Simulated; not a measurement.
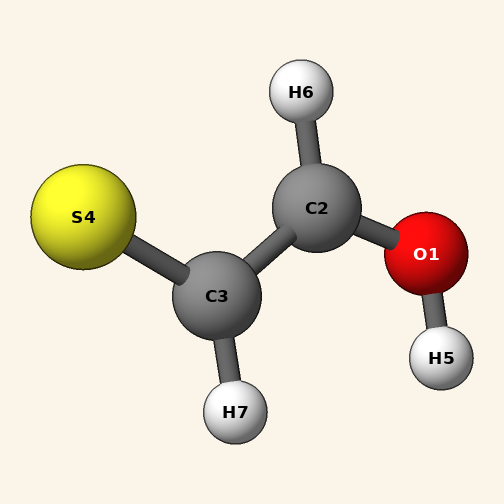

The questions are on Mulliken charges. State: charge +1, singlet. The computed structure is the end point of a PBE0-D4/def2-TZVP optimisation. No frequency run is at hand to confirm it as a minimum. Level of theory: RKS PBE0-D4/def2-TZVP.

### Which atom carries the highest charge (most positive or least negative)?

H5 (0.39 e).

### And the lowest?

O1 (−0.15 e).

List the Mulliken charges.

| atom | value (e) |
| --- | --- |
| O1 | −0.15 |
| C2 | 0.22 |
| C3 | −0.09 |
| S4 | 0.20 |
| H5 | 0.39 |
| H6 | 0.24 |
| H7 | 0.20 |

Mulliken values depend strongly on the basis set and can even reverse the polarity of a bond.

Timing: a run of the PBE0-D4/def2-TZVP relaxation behind this (7 atoms in its input) took 24 s (wall time) on 2 threads of Arm Neoverse V2. The host was shared, and the program was a development build.
